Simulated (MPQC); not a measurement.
**BOF (SMILES O=BF) at 3 levels**

We compute a comparison of 3 runs (HF/3-21G, HF/def2-SVP, B3LYP/6-31G*) of BOF. 

The results are computed with MPQC 2.3.1.

2 further runs of the same task are left out: 1 that didn't finish, 1 set aside as unsound or not needed.

**1. The system as given**

BOF has 3 atoms, charge 0, and is taken as a singlet. SMILES: `O=BF`. Geometry: relaxed at PBE0-D4/def2-TZVP.

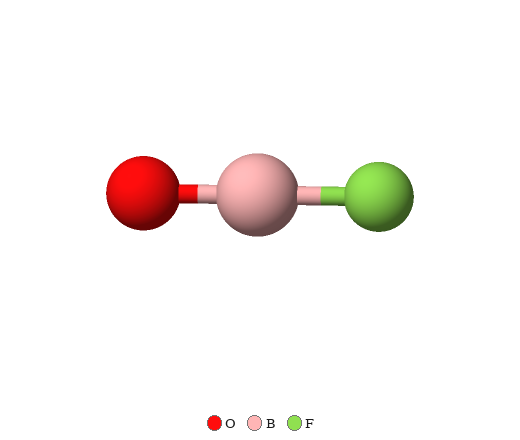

Viewed from a chosen angle; oxygen red, boron pink, fluorine green.

**2. Energy and forces at HF/3-21G (run 1)**

Input file job.in:

```
% BFO
molecule<Molecule>: (
  symmetry = c1
  unit = angstrom
  { atoms geometry } = {
    O  [ 0.983100    -0.565100     0.479900 ]
    B  [ 0.020300    -0.011600     0.009900 ]
    F  [ -1.003400     0.576800    -0.489800 ]
  }
)
basis<GaussianBasisSet>: (
  name = "3-21G"
  molecule = $:molecule
  basisdir = "."
  puream = yes
)
mpqc: (
  checkpoint = no
  savestate = no
  restart = no
  do_energy = yes
  do_gradient = yes
  optimize = no
  mole<CLHF>: (
    molecule = $:molecule
    basis = $:basis
    total_charge = 0
    memory = 1000000000
    print_evals = yes
    print_npa = yes
    maxiter = 120
    value_accuracy = 1e-08
    guess_wavefunction<CLHF>: (
      molecule = $:molecule
      total_charge = 0
      memory = 1000000000
      value_accuracy = 1e-3
      basis<GaussianBasisSet>: (
        name = "STO-3G"
        molecule = $:molecule
      )
    )
  )
)
```

The basis set 3-21G is read from a file made from the Basis Set Exchange's data (not shown).

Started as:

```bash
$ mpqc job.in > job.out
```

Standard output:

```text
MPQC: Massively Parallel Quantum Chemistry
[...]
      CLSCF::init: total charge = 0
[...]
      nbasis = 15
[...]
      iter     1 energy = -195.8664101561 delta = 5.38826e-01
[...]
  LUMO is    12   A =   0.174864
  total scf energy = -197.9824234848
[...]
Value of the MolecularEnergy: -197.9824234848
  Gradient of the MolecularEnergy:
      1   -0.0025340649
      2    0.0014527840
      3   -0.0012359780
      4   -0.0173860264
      5    0.0100006166
      6   -0.0084886293
      7    0.0199200913
      8   -0.0114534006
      9    0.0097246073
  Function Parameters:
    value_accuracy    = 7.883748e-09 (1.000000e-08) (computed)
[...]
      symmetry = c1
[...]
```

Run time: 0.24 s. Hardware: 1 thread of Arm Neoverse N1, shared host.

**3. Energy and forces at HF/def2-SVP (run 2)**

Input file input.in:

```
% emacs should use -*- KeyVal -*- mode
molecule<Molecule>: (
  symmetry = c1
  unit = angstrom
  { atoms geometry } = {
    O  [ 0.983100    -0.565100     0.479900 ]
    B  [ 0.020300    -0.011600     0.009900 ]
    F  [ -1.003400     0.576800    -0.489800 ]
  }
)
basis<GaussianBasisSet>: (
  name = "def2-SVP"
  molecule = $:molecule
  basisdir = "."
  puream = yes
)
mpqc: (
  checkpoint = no
  savestate = no
  restart = no
  do_energy = yes
  do_gradient = yes
  optimize = no
  mole<CLHF>: (
    molecule = $:molecule
    basis = $:basis
    total_charge = 0
    memory = 1000000000
    print_evals = yes
    print_npa = yes
    maxiter = 120
    value_accuracy = 1e-08
    guess_wavefunction<CLHF>: (
      molecule = $:molecule
      total_charge = 0
      memory = 1000000000
      value_accuracy = 1e-3
      basis<GaussianBasisSet>: (
        name = "STO-2G"
        molecule = $:molecule
      )
    )
  )
)
```

The basis set def2-SVP is read from a file made from the Basis Set Exchange's data (not shown).

Started as:

```bash
$ mpqc input.in > input.out
```

Standard output:

```text
MPQC: Massively Parallel Quantum Chemistry
[...]
      CLSCF::init: total charge = 0
[...]
      nbasis = 15
[...]
      iter     1 energy = -189.9977862203 delta = 5.39405e-01
[...]
  LUMO is    12   A =   0.120611
  total scf energy = -198.9178974433
[...]
Value of the MolecularEnergy: -198.9178974433
  Gradient of the MolecularEnergy:
      1    0.0327219618
      2   -0.0188161077
      3    0.0159747718
      4   -0.0213173446
      5    0.0122654249
      6   -0.0104089821
      7   -0.0114046172
      8    0.0065506829
      9   -0.0055657897
  Function Parameters:
    value_accuracy    = 4.655141e-09 (1.000000e-08) (computed)
[...]
      symmetry = c1
[...]
```

Run time: 0.82 s. Hardware: 1 thread of Arm Neoverse N1, shared host.

**4. Energy and gradient at B3LYP/6-31G(d) (spherical functions) (run 3)**

Input file mol.in:

```
% BFO
molecule<Molecule>: (
    symmetry = c1
    unit = bohr
    { atoms geometry } = {
        O  [ 1.85778975    -1.06788423     0.90687957 ]
        B  [ 0.03836144    -0.02192082     0.01870829 ]
        F  [ -1.89615119     1.08999403    -0.92558786 ]
    }
)
basis<GaussianBasisSet>: (
    name = "6-31G*"
    molecule = $:molecule
    basisdir = "."
    puream = yes
)
mpqc: (
    checkpoint = no
    savestate = no
    restart = no
    do_energy = yes
    do_gradient = yes
    optimize = no
    mole<CLKS>: (
        molecule = $:molecule
        basis = $:basis
        total_charge = 0
        memory = 1000000000
        print_evals = yes
        print_npa = yes
        maxiter = 120
        value_accuracy = 1e-08
        functional<StdDenFunctional>: ( name = "B3LYP" )
        integrator<RadialAngularIntegrator>: ( grid = xfine )
        guess_wavefunction<CLHF>: (
            molecule = $:molecule
            total_charge = 0
            memory = 1000000000
            value_accuracy = 1e-3
            basis<GaussianBasisSet>: (
                name = "3-21G"
                molecule = $:molecule
            )
        )
    )
)
```

The basis set 6-31G* is read from a file made from the Basis Set Exchange's data (not shown).

Started as:

```bash
$ mpqc -o mol.out mol.in
```

Standard output:

```text
MPQC: Massively Parallel Quantum Chemistry
[...]
      CLSCF::init: total charge = 0
[...]
      nbasis = 27
[...]
      iter     1 energy = -195.7643438477 delta = 2.29249e-01
[...]
  Integrated electron density error = -0.001939261420
  iter     1 energy = -199.9141564206 delta = 1.59605e-01
  Integrated electron density error = 0.000355843632
  iter     2 energy = -199.9830486650 delta = 2.53818e-02
[...]
  Integrated electron density error = -0.000000844386
  iter     9 energy = -199.9965361789 delta = 1.13388e-06
  Integrated electron density error = -0.000000844387
  iter    10 energy = -199.9965361790 delta = 1.91699e-07
  Integrated electron density error = -0.000000844385
  iter    11 energy = -199.9965361790 delta = 2.42923e-08
[...]
  LUMO is    12   A =   0.023752
  total scf energy = -199.9965361790
[...]
  Integrated electron density error = -0.000000845729
  Total Gradient:
[...]
Value of the MolecularEnergy: -199.9965361790
  Gradient of the MolecularEnergy:
      1   -0.0074746598
      2    0.0042956862
      3   -0.0036421558
      4    0.0013459964
      5   -0.0007744978
      6    0.0006507278
      7    0.0061286634
      8   -0.0035211885
      9    0.0029914280
  Closed Shell Kohn-Sham (CLKS) Parameters:
    Function Parameters:
[...]
        symmetry = c1
[...]
```

Wall time 11 s (1 thread of Arm Neoverse N1, shared host).

**5. The series**

```tsv
run	level	starting guess	integration grid	energy (Eh)	HOMO energy (eV)	LUMO energy (eV)	HOMO–LUMO gap (eV)	wall time
1	HF/3-21G	STO-3G	–	-197.982423	-13.96	4.76	18.72	0.24 s
2	HF/def2-SVP	STO-2G	–	-198.917897	-14.20	3.28	17.48	0.82 s
3	B3LYP/6-31G* (spherical functions)	3-21G	xfine	-199.996536	-9.56	0.65	10.20	11 s
```

**6. Summary of results**

| quantity | value |
| --- | --- |
| run 3: total energy | -199.99654 Eh |
| run 3: HOMO energy | -9.56 eV |
| run 3: LUMO energy | 0.65 eV |
| run 3: HOMO–LUMO gap | 10.20 eV |
| run 3: largest force on an atom | 0.481 eV/Å |

The HOMO–LUMO gap runs from 10.20 eV (B3LYP/6-31G*) to 18.72 eV (HF/3-21G). The two ends differ in method and basis. All runs together took 12 s, the longest 11 s.
